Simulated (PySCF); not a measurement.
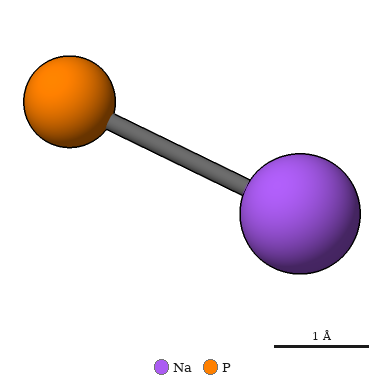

A diatomic species, drawn at its CAM-B3LYP/def2-SVPD (UKS) bond length. Charge −1, quartet. Singly occupied orbitals: π↑↑ σ↑. Program: PySCF 2.14.0; Na def2-SVPD, P def2-SVPD; non-relativistic.

Give the equilibrium distance, the harmonic wavenumber and the dissociation energy to ground-configuration atoms with BHandHLYP/def2-SVPD (UKS); CAM-B3LYP/def2-SVPD (UKS); CCSD(T)/def2-SVPD (UHF); M06-2X/def2-SVPD (UKS).

The species is NaP(-).

| level | r_e (Å) | ω_e (cm⁻¹) | D_e (eV) |
| --- | --- | --- | --- |
| BHandHLYP/def2-SVPD (UKS) | 2.801 | 224 | 2.05 |
| CAM-B3LYP/def2-SVPD (UKS) | 2.786 | 225 | 2.09 |
| CCSD(T)/def2-SVPD (UHF) | 2.852 | 213 | 2.18 |
| M06-2X/def2-SVPD (UKS) | 2.794 | 223 | 2.16 |
